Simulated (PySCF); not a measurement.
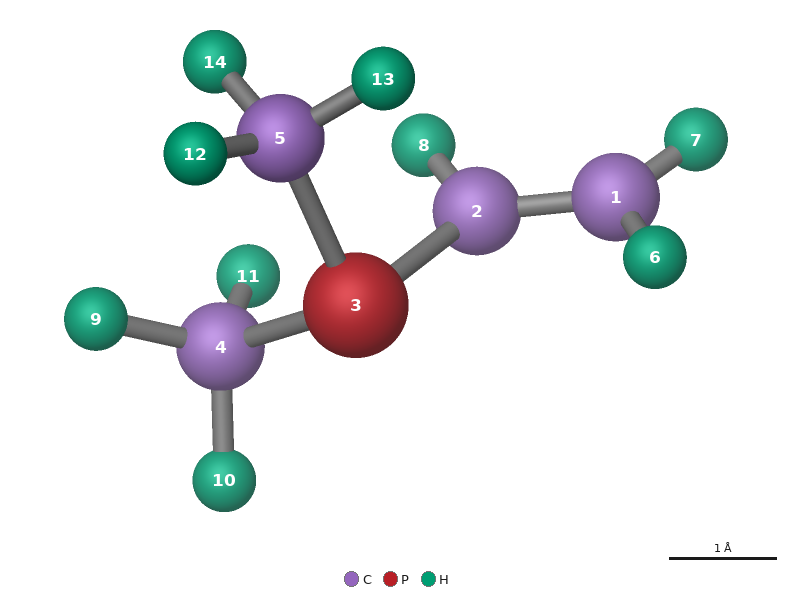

Numbered structure. Geometry: a distorted geometry made from a computed GFN2-xTB structure, not a minimum.

What are the angles C2–C1–H6, C2–C1–H7, C1–C2–P3, C1–C2–H8, P3–C2–H8, C2–P3–C4, C2–P3–C5, C4–P3–C5, P3–C4–H9, P3–C4–H10, P3–C4–H11, P3–C5–H12, P3–C5–H13, P3–C5–H14?

| angle | degrees |
| --- | --- |
| C2–C1–H6 | 114.3 |
| C2–C1–H7 | 131.2 |
| C1–C2–P3 | 121.9 |
| C1–C2–H8 | 119.7 |
| P3–C2–H8 | 117.0 |
| C2–P3–C4 | 94.6 |
| C2–P3–C5 | 95.0 |
| C4–P3–C5 | 100.0 |
| P3–C4–H9 | 107.3 |
| P3–C4–H10 | 106.8 |
| P3–C4–H11 | 107.5 |
| P3–C5–H12 | 115.6 |
| P3–C5–H13 | 101.4 |
| P3–C5–H14 | 119.0 |

The PBE0/pcSseg-1 NMR shielding run behind this (14 atoms in its input) needed 17 s on one thread of Arm Neoverse V1, with a peak memory of 0.66 GiB. The host was shared, so the time is rough.
